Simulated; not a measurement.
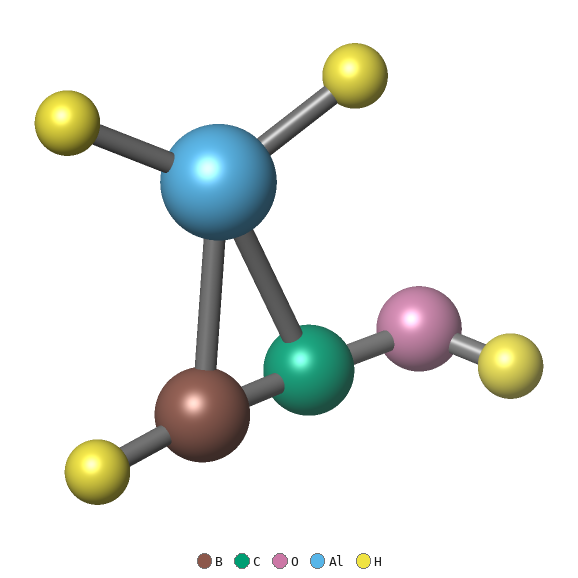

Simulated data, not a measurement (program: the program).

A ball-and-stick model of a molecule. Every bond is drawn as one stick, whatever its order.

Which formula does it have?

Answer. CH₄AlBO, 8 atoms: 1 carbon, 4 hydrogen, 1 aluminium, 1 boron and 1 oxygen.

Count the bonded pairs by element.

Answer. 2 Al–H, 1 C–B, 1 C–O, 1 B–H, 1 Al–B, 1 O–H, 1 C–Al. Sticks follow a distance rule.

How many atoms are distinct by symmetry?

Answer. 8: 1 B, 1 C, 1 O, 1 Al, 1 H, 1 H, 1 H, 1 H.

Run time: the run behind this (8 atoms in its input) needed 53 s (wall time) on 2 threads of Arm Neoverse V2. The host was shared with other jobs. The program was a development build.
